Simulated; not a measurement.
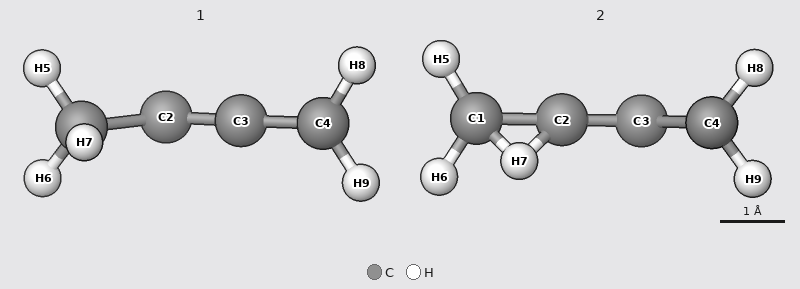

Two geometries of C$_{4}$H$_{5}$ (charge −1), drawn at one scale. One is the start of a relaxation, the other its converged end. Style: ball-and-stick. Shown face on.

The calculation used RKS PBE-D4/def2-SVPD. Settings: force threshold 0.03 eV/Å; at most 250 steps.

**Which of the two is the end point?**

Structure 1 is the relaxed one. After 15 accepted moves (18 points after the start) the energy has fallen by 603.4 kJ/mol. The largest force component goes from 8.5 to 0.028 eV/Å. The line search rejected the trial steps at points 8, 11, 13 of the run, counted from 0. The forces were under the threshold at step 14 (counted from 0), but the run went on from there. H7 moves most after the best rigid fit: 1.03 Å. By element the largest moves are H 1.03 Å, C 0.46 Å. Among the contacts that change: C2–H7 1.060 → 2.227 Å, C1–C2 1.348 → 1.499 Å, C3–C4 1.489 → 1.364 Å, C1–H7 1.018 → 1.127 Å. Bonds break: C2–H7 (1.06 → 2.23 Å). Bond angles that change, for instance: C2–C1–H7 50.9° → 115.3°, C1–C2–C3 176.3° → 128.8°, C2–C3–C4 128.5° → 175.7°.

Run time: the run behind this (9 atoms in its input) took 13 s of wall time on 2 threads of AMD EPYC 9B45. Command: `dft run in.yaml --threads 2 --pin off --events-out ev --progress --plain --max-ram 4352MiB`. The host was shared with other jobs. The program was a development build.
